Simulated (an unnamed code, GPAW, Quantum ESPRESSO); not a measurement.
# Photoemission of the MXene Zr3N2 with Br ends

Wanted: the XPS lines and the band structure of the MXene Zr3N2 with Br ends.

Method: DFT, PBEsol, plane-wave PAW, default files, scalar-relativistic, in the first sound run; inputs show where later runs differ, in the unnamed code, Quantum ESPRESSO 7.5 and GPAW 26.7.0.

## 1. Starting point

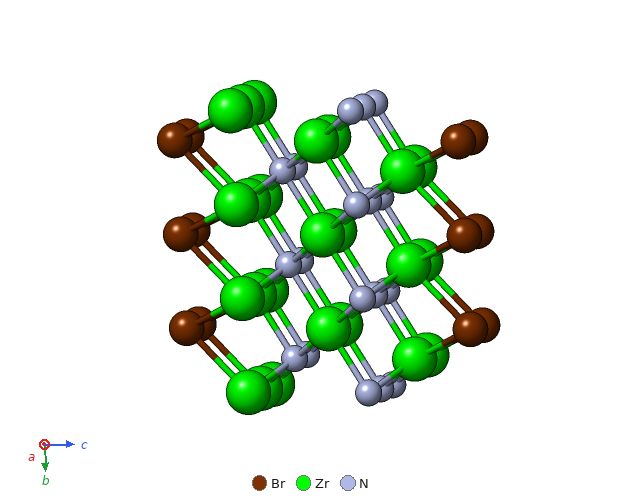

The starting structure, seen from the side, with the c axis across the page (bromine brown, zirconium green, nitrogen light blue). 2×3×1 cells are drawn. Some periodic images of atoms are drawn too.

The cell holds 7 atoms: 2 Br, 3 Zr and 2 N. Cell: a = 3.300 Å, b = 3.300 Å, c = 23.500 Å, α = 90.0°, β = 90.0°, γ = 120.0°. It derives from Zr3N2. How the cell was made: MXene sheet; termination: Br; lattice typed at the start. Regions: L1, 1 atom (1 Br); L2, 1 atom (1 Zr); L3, 1 atom (1 N); in, 2 atoms (1 Zr and 1 N); rest, 2 atoms (1 Zr and 1 Br). Vacuum lies along c.

Structure file:

```cif
data_structure
_symmetry_space_group_name_H-M 'P 1'
_symmetry_Int_Tables_number 1
_cell_length_a 3.3000
_cell_length_b 3.3000
_cell_length_c 23.5000
_cell_angle_alpha 90.000
_cell_angle_beta 90.000
_cell_angle_gamma 120.000
_cell_volume 221.63
loop_
_atom_site_label
_atom_site_type_symbol
_atom_site_fract_x
_atom_site_fract_y
_atom_site_fract_z
_atom_site_occupancy
Br1 Br 0.66667 0.33333 0.68085 1
Zr2 Zr 0.33333 0.66667 0.60213 1
N3 N 0.00000 0.00000 0.55106 1
Zr4 Zr 0.66667 0.33333 0.50000 1
N5 N 0.33333 0.66667 0.44894 1
Zr6 Zr 0.00000 0.00000 0.39787 1
Br7 Br 0.66667 0.33333 0.31915 1
```

## 2. Relaxation

The cut or typed positions aren't at rest, and spectra shift with geometry, so the relaxation comes first.

Input file input.yaml:

```yaml
crystal:
  lattice:
    - [3.3, 0.0, 0.0]
    - [-1.65, 2.8578838325, 0.0]
    - [0.0, 0.0, 23.5]
  atoms:
    - { symbol: Br, position: [0.666666667, 0.333333333, 0.680851064] }
    - { symbol: Zr, position: [0.333333333, 0.666666667, 0.60212766] }
    - { symbol: "N", position: [0.0, 0.0, 0.55106383] }
    - { symbol: Zr, position: [0.666666667, 0.333333333, 0.5] }
    - { symbol: "N", position: [0.333333333, 0.666666667, 0.44893617] }
    - { symbol: Zr, position: [0.0, 0.0, 0.39787234] }
    - { symbol: Br, position: [0.666666667, 0.333333333, 0.319148936] }
kpoints:
  mp_grid: { grid: [12, 12, 1] }
scf:
  occupations: { method: fermi_dirac, width: 0.05 }
  n_extra_bands: 8
hamiltonian:
  xc: pbesol
  pseudopotentials: { kind: paw }
output:
  forces: true
  write_potential: true
  volumetric_format: []
relax:
  f_tol: 0.03
  max_steps: 45
  cell: { fix: [c, alpha, beta] }
```

Started as:

```console
> dft run input.yaml --threads 8 --pin off --max-ram 22528MiB --backend cpu --events-out ev --progress --plain --runs-dir out
```

Numbers of over 12 decimals in the logs are rounded to 6 here.

The program printed:

```text
scf.n_extra_bands = 8 over 30 filled bands (N_el = 60.0): the run solves 38 bands
Engine: dft, aarch64-unknown-linux-gnu
Pseudopotentials: kind: paw
Pseudopotential: Br, paw, valence charge 7, recommended cutoff 420 eV (normal), Br.paw
Pseudopotential: Zr, paw, valence charge 12, recommended cutoff 420 eV (normal), Zr.paw
Pseudopotential: N, paw, valence charge 5, recommended cutoff 420 eV (normal), N.paw
Functional definition: PBEsol
  exchange = pbesol_x
  correlation = pbesol_c
Crystal: 7 atoms, lattice volume = 221.629 Å³
Basis set: ecut = 420 eV, 4423 PW (Γ), exchange–correlation on 48×48×320 points (8 copies of the dense FFT grid, shifted against one another)
Bands: 38, of which v1, the nominal top of the filled ones, is band 30 counted from 1 (29 counted from 0)
Symmetry: 12 space group operations
Space group: P-3m1 (ITA 164), of the structure as read, at distance tolerance 6.1e-5 Å
k-points: 19 of 144
Non-local potential: Br, projectors of the file, l = 0: 2, l = 1: 2, l = 2: 2
Non-local potential: Zr, projectors of the file, l = 0: 3, l = 1: 2, l = 2: 2, l = 3: 2
Non-local potential: N, projectors of the file, l = 0: 2, l = 1: 2, l = 2: 1
PAW form: soft (Blöchl's): semilocal exchange-correlation on the pseudo side does not see the compensation charge
PAW frozen core: Br, regenerated for the run's functional, and the local potential with it (the file was generated under x = pbe(κ = 0.804, μ = 0.219515), c = pbe(β = 0.066725))
PAW frozen core: Zr, regenerated for the run's functional, and the local potential with it (the file was generated under x = pbe(κ = 0.804, μ = 0.219515), c = pbe(β = 0.066725))
PAW frozen core: N, regenerated for the run's functional, and the local potential with it (the file was generated under x = pbe(κ = 0.804, μ = 0.219515), c = pbe(β = 0.066725))
PAW one-centre angular grid: Br, 110 points (default); XC on 64 Gauss nodes
PAW one-centre angular grid: Zr, 590 points (default); XC on 64 Gauss nodes
PAW one-centre angular grid: N, 110 points (default); XC on 64 Gauss nodes
Initial density: superposition of atomic densities (neutral atoms: chi_scale 0, normalization atom), corrected by the library's trained network
Initial wavefunctions: pseudopotential atomic-orbital guess
Functional: x = pbesol(κ = 0.804, μ = 0.123457), c = pbesol(β = 0.046)
SCF iter   1: F=—  HF=-18626.936089 eV  |F-HF|=—  |Δ(HF+E_count)|=         —  Δρ=4.55e-3  dr2=1.76e-1  ethr=1.77e-3  ⟨swp⟩=9.3  Hψ=3895  notcnv=0
preconditioner: auto → LDOS  [insulator: Δε(μ)=0.171 eV  Ē_g=9.571 eV  σ=0.050 eV  W_gap=0.69  n_scr=16 (ndim 8)  ℏωp=15.0 eV  f_vac=0.499  D(μ)=1.59/eV (n_scr^D=8)  ε∞_Penn≈3.4  β→1.0]
SCF iter   2: F=—  HF=-18626.932784 eV  |F-HF|=—  |Δ(HF+E_count)|=   3.30e-3  Δρ=4.32e-3  dr2=1.29e-1  ethr=2.94e-4  ⟨swp⟩=3.5  Hψ=1415  notcnv=0  defer=27
SCF iter   3: F=—  HF=-18626.912277 eV  |F-HF|=—  |Δ(HF+E_count)|=   2.05e-2  Δρ=9.53e-4  dr2=3.72e-3  ethr=2.15e-4  ⟨swp⟩=2.8  Hψ=1226  notcnv=0  defer=27
SCF iter   4: F=—  HF=-18626.911147 eV  |F-HF|=—  |Δ(HF+E_count)|=   1.13e-3  Δρ=2.20e-4  dr2=1.04e-4  ethr=6.20e-6  ⟨swp⟩=2.9  Hψ=1278  notcnv=0  defer=27
SCF iter   5: F=—  HF=-18626.911185 eV  |F-HF|=—  |Δ(HF+E_count)|=   3.85e-5  Δρ=5.07e-5  dr2=1.24e-5  ethr=1.73e-7  ⟨swp⟩=2.3  Hψ=1163  notcnv=0  defer=27
SCF iter   6: F=—  HF=-18626.911058 eV  |F-HF|=—  |Δ(HF+E_count)|=   1.27e-4  Δρ=2.67e-5  dr2=1.46e-6  ethr=2.06e-8  ⟨swp⟩=3.0  Hψ=1388  notcnv=0  defer=27
SCF iter   7: F=-18626.911058 eV  HF=-18626.911058 eV  |F-HF|=9.80e-8  |Δ(HF+E_count)|=   2.88e-8  Δρ=5.11e-6  dr2=4.19e-8  ethr=1.67e-10  ⟨swp⟩=10.2  Hψ=6522  notcnv=0
SCF 1 converged in 7 iterations: F = -18626.911058 eV  dr2 = 4.19e-8
  greatest PAW one-centre occupation: 0.996 electrons in one spin orbital (limit 2), on the Zr atom at site 5 (counted from 0), in its partial waves of l = 0
relax step   1: F+E_penalty+E_count = -18626.91105804 eV  Δ(F+E_penalty+E_count) = +0.000e0 eV  max|allowed force component| = 1.146e0 eV/Å  Δτ_max = 0.0000 Å  P = +5.186 GPa  Ω = 221.629 Å³  fix = [c, alpha, beta]  reactions: c +6.704 GPa  (7 SCF iters, dr2 threshold 1.00e-7 eV, accepted)
Crystal: 7 atoms, lattice volume = 229.616 Å³
Basis set: ecut = 420 eV, 4531 PW (Γ), exchange–correlation on 48×48×320 points (8 copies of the dense FFT grid, shifted against one another)
Initial density: handed on by an earlier stage of this run
Initial wavefunctions: those handed on with the density
iter 1 solved again at ethr=1.65e-3 eV; its pass at ethr=3.10e-3 eV (dr2=9.93e-1 eV) is discarded
SCF iter   1: F=—  HF=-18627.307628 eV  |F-HF|=—  |Δ(HF+E_count)|=         —  Δρ=9.07e-3  dr2=1.06e0  ethr=1.65e-3  ⟨swp⟩=1.3  Hψ=4123  notcnv=0
preconditioner: auto → LDOS  [metal: Δε(μ)=0.020 eV  Ē_g=9.283 eV  σ=0.050 eV  W_gap=0.10  n_scr=34 (ndim 8)  ℏωp=14.7 eV  f_vac=0.484  D(μ)=2.75/eV (n_scr^D=10)  β→1.0]
SCF iter   2: F=—  HF=-18627.198246 eV  |F-HF|=—  |Δ(HF+E_count)|=   1.09e-1  Δρ=6.49e-3  dr2=1.19e-1  ethr=1.65e-3  ⟨swp⟩=3.1  Hψ=1430  notcnv=0  defer=1
SCF iter   3: F=—  HF=-18627.169745 eV  |F-HF|=—  |Δ(HF+E_count)|=   2.85e-2  Δρ=2.53e-3  dr2=1.98e-2  ethr=1.99e-4  ⟨swp⟩=3.1  Hψ=1592  notcnv=0  defer=20
SCF iter   4: F=—  HF=-18627.165686 eV  |F-HF|=—  |Δ(HF+E_count)|=   4.06e-3  Δρ=3.90e-4  dr2=5.08e-4  ethr=3.31e-5  ⟨swp⟩=2.0  Hψ=1026  notcnv=0  defer=20
SCF iter   5: F=—  HF=-18627.165500 eV  |F-HF|=—  |Δ(HF+E_count)|=   1.87e-4  Δρ=1.28e-4  dr2=4.32e-5  ethr=8.47e-7  ⟨swp⟩=2.4  Hψ=1274  notcnv=0  defer=20
SCF iter   6: F=—  HF=-18627.165495 eV  |F-HF|=—  |Δ(HF+E_count)|=   4.36e-6  Δρ=3.30e-5  dr2=4.23e-6  ethr=7.20e-8  ⟨swp⟩=2.3  Hψ=1113  notcnv=0  defer=20
SCF iter   7: F=-18627.165496 eV  HF=-18627.165496 eV  |F-HF|=3.32e-7  |Δ(HF+E_count)|=   6.05e-7  Δρ=9.41e-6  dr2=1.29e-7  ethr=1.17e-9  ⟨swp⟩=13.0  Hψ=6636  notcnv=0
SCF 2 converged in 7 iterations: F = -18627.165496 eV  dr2 = 1.29e-7
relax step   2: F+E_penalty+E_count = -18627.16549619 eV  Δ(F+E_penalty+E_count) = -2.544e-1 eV  max|allowed force component| = 3.921e-1 eV/Å  Δτ_max = 0.1945 Å  P = -1.138 GPa  Ω = 229.616 Å³  energy of the carried Pulay correction = -4.455e-3 eV  fix = [c, alpha, beta]  reactions: c -1.310 GPa  (7 SCF iters, dr2 threshold 7.00e-7 eV, accepted)
Crystal: 7 atoms, lattice volume = 226.157 Å³
Basis set: ecut = 420 eV, 4471 PW (Γ), exchange–correlation on 48×48×320 points (8 copies of the dense FFT grid, shifted against one another)
iter 1 solved again at ethr=8.99e-5 eV; its pass at ethr=3.10e-3 eV (dr2=5.39e-2 eV) is discarded
[...]
relax step   5: F+E_penalty+E_count = -18627.20168653 eV  Δ(F+E_penalty+E_count) = -5.051e-3 eV  max|allowed force component| = 6.110e-2 eV/Å  Δτ_max = 0.0442 Å  P = +0.086 GPa  Ω = 228.991 Å³  energy of the carried Pulay correction = -4.113e-3 eV  fix = [c, alpha, beta]  reactions: c +0.022 GPa  (5 SCF iters, dr2 threshold 5.06e-7 eV, accepted)
[...]
relax step   6: F+E_penalty+E_count = -18627.20222536 eV  Δ(F+E_penalty+E_count) = -5.388e-4 eV  max|allowed force component| = 2.048e-2 eV/Å  Δτ_max = 0.0373 Å  P = +0.032 GPa  Ω = 231.560 Å³  energy of the carried Pulay correction = -5.516e-3 eV  fix = [c, alpha, beta]  reactions: c +0.144 GPa  (6 SCF iters, dr2 threshold 2.33e-7 eV, accepted)
[...]
relax step   7: F+E_penalty+E_count = -18627.20312501 eV  Δ(F+E_penalty+E_count) = -8.996e-4 eV  max|allowed force component| = 4.682e-3 eV/Å  Δτ_max = 0.0163 Å  P = -0.001 GPa  Ω = 230.681 Å³  energy of the carried Pulay correction = -5.038e-3 eV  fix = [c, alpha, beta]  reactions: c -0.053 GPa  (8 SCF iters, accepted)
[...]
relax step   8: F+E_penalty+E_count = -18627.20932617 eV  Δ(F+E_penalty+E_count) = -6.201e-3 eV  max|allowed force component| = 4.755e-3 eV/Å  Δτ_max = 0.0000 Å  P = +0.035 GPa  Ω = 230.681 Å³  fix = [c, alpha, beta]  reactions: c -0.031 GPa  stress off target by 6.84e-2 GPa on what of the cell is left free  SCF on the basis re-selected at this cell (its energy is not comparable with the rows above)  (6 SCF iters)
[...]
relax step   9: F+E_penalty+E_count = -18627.20920132 eV  Δ(F+E_penalty+E_count) = +1.249e-4 eV  max|allowed force component| = 2.423e-3 eV/Å  Δτ_max = 0.0063 Å  P = +0.007 GPa  Ω = 231.159 Å³  energy of the carried Pulay correction = -2.577e-4 eV  fix = [c, alpha, beta]  reactions: c +0.003 GPa  (6 SCF iters, dr2 threshold 1.17e-8 eV, accepted)
iter 1 solved again at ethr=2.21e-6 eV; its pass at ethr=3.10e-3 eV (dr2=1.33e-3 eV) is discarded
SCF iter   1: F=—  HF=-18627.209594 eV  |F-HF|=—  |Δ(HF+E_count)|=         —  Δρ=6.70e-6  dr2=3.63e-8  ethr=2.21e-6  ⟨swp⟩=4.1  Hψ=5890  notcnv=0
eigensolver tolerance schedule: the retry pair's looser diagonalisation over-reported the residual by 36587.95 of it (diagonalisation noise at an unbounded share of the residual, at the tolerance the schedule requests for it); recorded, not acted on — ethr = c·dr2/N_el stays at c = 1.0e-1
preconditioner: auto → LDOS  [metal: Δε(μ)=0.053 eV  Ē_g=9.268 eV  σ=0.050 eV  W_gap=0.26  n_scr=34 (ndim 8)  ℏωp=14.7 eV  f_vac=0.492  D(μ)=2.22/eV (n_scr^D=8)  β→1.0]
SCF iter   2: F=—  HF=-18627.209465 eV  |F-HF|=—  |Δ(HF+E_count)|=   1.30e-4  Δρ=5.66e-6  dr2=8.01e-8  ethr=6.04e-11  ⟨swp⟩=5.6  Hψ=2769  notcnv=0
SCF iter   3: F=—  HF=-18627.209465 eV  |F-HF|=—  |Δ(HF+E_count)|=   1.72e-8  Δρ=1.63e-6  dr2=3.29e-9  ethr=6.04e-11  ⟨swp⟩=2.0  Hψ=1046  notcnv=0
SCF iter   4: F=—  HF=-18627.209465 eV  |F-HF|=—  |Δ(HF+E_count)|=  6.00e-10  Δρ=5.70e-7  dr2=1.61e-9  ethr=5.49e-12  ⟨swp⟩=2.9  Hψ=1249  notcnv=0
SCF iter   5: F=—  HF=-18627.209465 eV  |F-HF|=—  |Δ(HF+E_count)|=  6.91e-11  Δρ=1.86e-7  dr2=1.20e-10  ethr=2.69e-12  ⟨swp⟩=2.3  Hψ=1075  notcnv=0
SCF iter   6: F=-18627.209465 eV  HF=-18627.209465 eV  |F-HF|=0.00e0  |Δ(HF+E_count)|=  1.09e-11  Δρ=2.64e-8  dr2=1.05e-12  ethr=1.00e-12  ⟨swp⟩=10.8  Hψ=4459  notcnv=0
SCF 10 converged in 6 iterations: F = -18627.209465 eV  dr2 = 1.05e-12
relax step  10: F+E_penalty+E_count = -18627.20946486 eV  Δ(F+E_penalty+E_count) = -2.635e-4 eV  max|allowed force component| = 2.426e-3 eV/Å  Δτ_max = 0.0000 Å  P = +0.007 GPa  Ω = 231.159 Å³  fix = [c, alpha, beta]  reactions: c +0.003 GPa  stress off target by 9.15e-3 GPa on what of the cell is left free  SCF on the basis re-selected at this cell (its energy is not comparable with the rows above)  (6 SCF iters)
basis re-selected at this cell: Δ(F+E_penalty+E_count) = -2.635e-4 eV, ΔP = +0.001 GPa vs the last step (what re-selecting the basis moved, of the pressure what is left beyond the Pulay correction that the steps carried, after the strain that the cell walked since its last selection, with what the two solves' SCF thresholds leave and, on support functions, any second-order correction that the steps lacked; it is no m [...]
WARN: The output density's exchange-correlation potential varies sharply where the density is thin. Do not read a vacuum level from v_tot or v_xc, or from such a field of the output density. On a cell that repeats whose density bears no net charge and no dipole along the vacuum's axis use v_es (v_loc + v_h of the components); under efield.dipole_correction with no amplitude use v_es + v_field, which holds any externa [...]
SCF converged after 6 iterations
Free energy (F): -18627.209465 eV
Harris-Foulkes:  -18627.209465 eV  (|F-HF|=0.00e0)
Internal energy: -18627.191266 eV  (E = F + TS)
E sigma→0 (E₀):  -18627.200365 eV
Entropy (-TS):   -0.018199 eV (-2.600 meV/atom)
Fermi energy:    5.035922 eV
--- Per-component energies (eV) ---
  E_band       = -750.725041
  E_kinetic    = 1538.834635
  E_local      = -49742.196335  (includes V_loc(G=0)·N_el)
  E_nonlocal   = 473.849598
  E_hartree    = 24111.761155
  E_xc         = -1130.726112
  E_vxc        = -940.435518  (∫ρ·V_xc dr)
  E_paw        = -13349.606885  (= ΣΔE_a)
  E_vpaw       = -304.299972  (= ΣTr[D̂ρ^β])
  E_aug_tail   = 0.000242  (compensation charges beyond the density's cutoff)
  E_ewald      = 19470.154537
  E_core_change = 0.737900  (= ΣΔE_core)
  E_smearing   = -0.018199  (= −TS)
  E_closure    = 0.000000  (closes the sum)
  Σ components = -18627.209465   (vs F -18627.209465, Δ=0.00e0)
--- Forces (eV/Å), atoms counted from 1 ---
  atom   1  Br    -0.00000000    -0.00000000    -0.00084150
  atom   2  Zr     0.00000000     0.00000000     0.00242555
  atom   3  N     -0.00000000    -0.00000000     0.00044038
  atom   4  Zr     0.00000000    -0.00000000     0.00000000
  atom   5  N      0.00000000     0.00000000    -0.00044038
  atom   6  Zr    -0.00000000    -0.00000000    -0.00242555
  atom   7  Br     0.00000000     0.00000000     0.00084150
  max |Σ_I F_I| component: 4.63e-18 eV/Å
--- Stress (GPa, compression-positive) ---
        0.009149       0.000000       0.000000
        0.000000       0.009149       0.000000
        0.000000       0.000000       0.003426
  P = ⅓ Tr σ = 0.0072 GPa (0.072 kbar)
--- Band table (eV; the first three rows and the last of 19) ---
  k-point 0: bands = [... 26 lower, 2.3854, 2.3854, 4.3109, 4.3109, 5.2601, 5.6639, 5.7429, 5.7429, ... 4 higher]
  k-point 1: bands = [... 26 lower, 2.0588, 2.2323, 4.0839, 4.4812, 5.0748, 5.6411, 5.7596, 5.8652, ... 4 higher]
  k-point 2: bands = [... 26 lower, 1.8033, 1.9338, 3.4998, 4.8334, 4.9104, 5.6744, 5.8083, 6.1614, ... 4 higher]
  k-point 18: bands = [... 26 lower, 0.2691, 0.2819, 4.8475, 4.9930, 4.9930, 5.7063, 6.2781, 6.2781, ... 4 higher]
--- Relaxed structure (8 steps of the walk, 8 accepted, 2 SCFs on fresh bases) ---
  F+E_penalty+E_count = -18627.20946486 eV   max|allowed force component| = 2.426e-3 eV/Å   (the final SCF, on the basis selected at the relaxed cell)
  cell:  # Å, volume = 231.1590 Å³
    - [3.370204, 0, 0]
    - [-1.685102, 2.918682, 0]
    - [0, 0, 23.5]
  atoms:
    - { symbol: Br, position: [0.666667, 0.333333, 0.685376] }
    - { symbol: Zr, position: [0.333333, 0.666667, 0.602146] }
    - { symbol: N, position: [1.4327087599982614e-17, -2.9077269684870364e-17, 0.555319] }
    - { symbol: Zr, position: [0.666667, 0.333333, 0.5] }
    - { symbol: N, position: [0.333333, 0.666667, 0.444681] }
    - { symbol: Zr, position: [1.207438978375462e-17, -2.9077269684870345e-17, 0.397854] }
    - { symbol: Br, position: [0.666667, 0.333333, 0.314624] }
```

The job ended after 13 s (8 threads of Arm Neoverse V2, shared host; peak memory 0.92 GiB; 95 s of CPU time).

The steps of the relaxation:

| step | energy less that of the first step (eV) | largest force component (eV/Å) | pressure (GPa) | volume (Å³) |
| --- | --- | --- | --- | --- |
| 1 | 0.0000 | 1.1457 | 5.19 | 221.63 |
| 2 | -0.2544 | 0.3921 | -1.14 | 229.62 |
| 3 | -0.2820 | 0.1050 | -0.17 | 226.16 |
| 4 | -0.2856 | 0.0899 | 0.01 | 226.66 |
| 5 | -0.2906 | 0.0611 | 0.09 | 228.99 |
| 6 | -0.2912 | 0.0205 | 0.03 | 231.56 |
| 7 | -0.2921 | 0.0047 | 0.00 | 230.68 |
| 8* | -0.2983 | 0.0048 | 0.04 | 230.68 |
| 9 | -0.2981 | 0.0024 | 0.01 | 231.16 |
| 10* | -0.2984 | 0.0024 | 0.01 | 231.16 |

Relaxation steps marked * repeat the geometry before them on a plane-wave basis chosen anew for their cell, so energy and pressure can jump there.

Forces are held to the 12 operations that the run works with; a distortion that breaks them can't arise in this run.

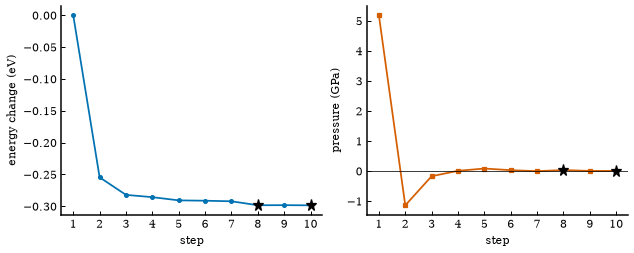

Energy and pressure along the relaxation. Stars mark steps on a basis chosen anew.

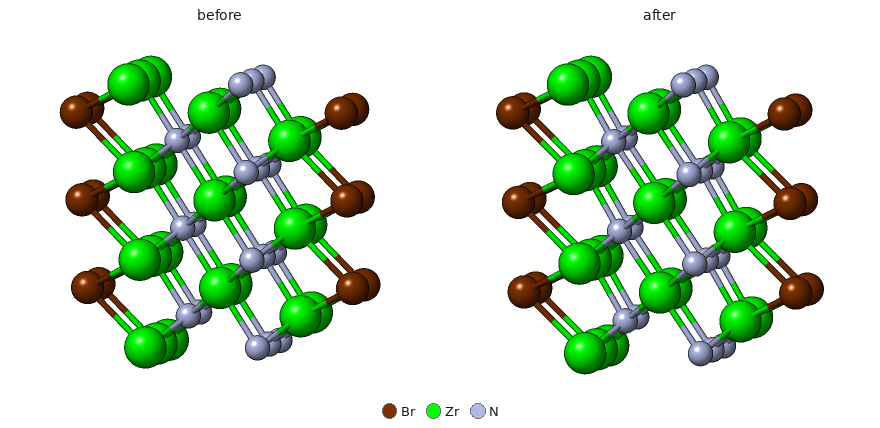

Before and after, at one scale.

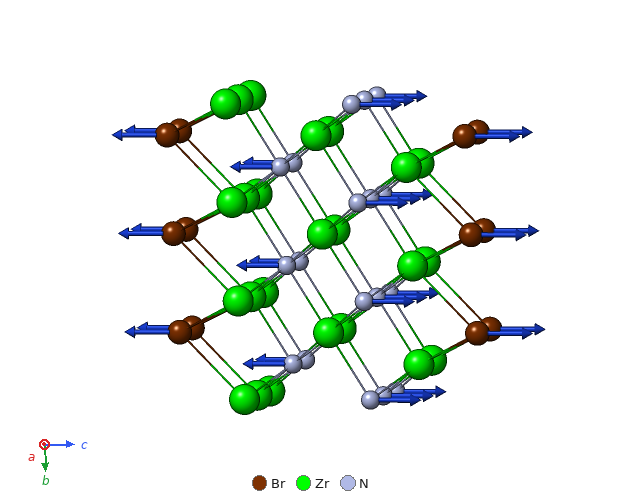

Displacements in the relaxation, exaggerated, measured against the changing cell; the longest in the cell stands for 0.11 Å. 2×3×1 cells are drawn. Some periodic images of atoms are drawn too.

| cell as run | before | after | change |
| --- | --- | --- | --- |
| a (Å) | 3.300 | 3.370 | +2.1 % |
| b (Å) | 3.300 | 3.370 | +2.1 % |

The atoms that moved most (Å, along periodic axes as changes of fractional coordinates times the final cell, across vacuum about the mean position):

| atom | dx | dy | dz | length |
| --- | --- | --- | --- | --- |
| Br1 | 0.000 | 0.000 | 0.106 | 0.106 |
| Br7 | 0.000 | 0.000 | -0.106 | 0.106 |
| N3 | 0.000 | 0.000 | 0.100 | 0.100 |
| N5 | 0.000 | 0.000 | -0.100 | 0.100 |

This step gave:

| Item | Value |
| --- | --- |
| free energy | -18627.2095 eV |
| energy at zero smearing | -18627.2004 eV |
| smearing term TS | 0.01820 eV |
| Fermi energy | 5.036 eV |
| symmetry operations | 12 |
| pressure | 0.007242 GPa |
| work function, upper face | 3.550 eV |
| work function, lower face | 3.550 eV |

The relaxation ends with a largest force component of 0.0024 eV/Å.

(Continued in part 2 of 7.)

[Logs are printed without paths, hosts, clocks, repeated set-up lines and the standing remarks that a program may print on its own settings, such as how far it seeks lower states.]

[Hosts, paths, dates, database ids (printed as entryN), source tags and the programs' standing remarks are cut or masked in the printed files.]

[Maps of the electrostatic potential energy from the unnamed code leave out the sawtooth potential of an applied field or a dipole correction, so their vacuum need not be flat; work functions include it.]
